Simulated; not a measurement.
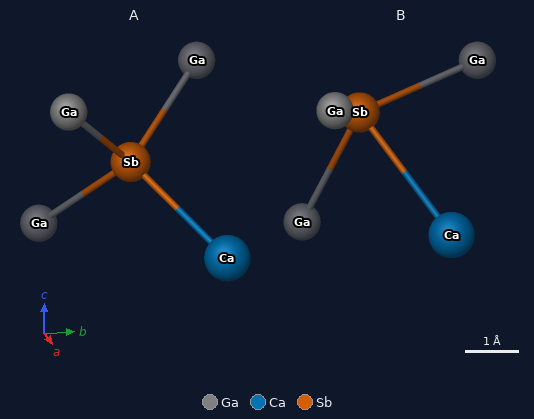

Two geometries of a defect cell of composition Ga₃₀Ca₂Sb₃₂, drawn at one scale. One is the start of a relaxation, the other its converged end. The picture is a ball-and-stick view of the atoms within 4.2 Å of the atom that moves most (axes of the cell of the calculation (origin shifted)), seen slightly off an axis.

Computed with DFT, PBEsol, PAW, plane waves. (plane-wave cutoff 420 eV; k-point mesh 1 × 1 × 1; mesh shifted by (0.25, 0.25, 0.25); no spin polarisation; atoms relaxed in a fixed cell; force threshold 0.03 eV/Å; at most 80 steps)

Q: Which of the two is the end point?

A: Structure B is the relaxed one. The energy falls by 3.835 eV per cell of the calculation in 15 geometry steps. Largest force component: 2 eV/Å at the start, 0.024 eV/Å at the end. A Sb atom moves most: 1.23 Å roughly along [−1 −1 1]. Largest moves by element: Sb 1.23 Å, Ca 1.01 Å, Ga 0.38 Å. The cell stays as it was. Among the contacts that change: Ca–Sb 2.694 → 2.985 Å, Ga–Sb 2.609 → 2.708 Å, Ga–Sb 2.635 → 2.698 Å, Ga–Sb 2.643 → 2.680 Å. Bond angles that change, for instance: Ga–Sb–Ca 108.5° → 75.0°, Ga–Sb–Ca 109.5° → 84.1°, Ga–Sb–Ca 107.8° → 83.6°. Cost: 32 s on 1 × NVIDIA GB300 Max-Q with 8 threads of Arm Neoverse-V2, peak memory 2.5 GiB.
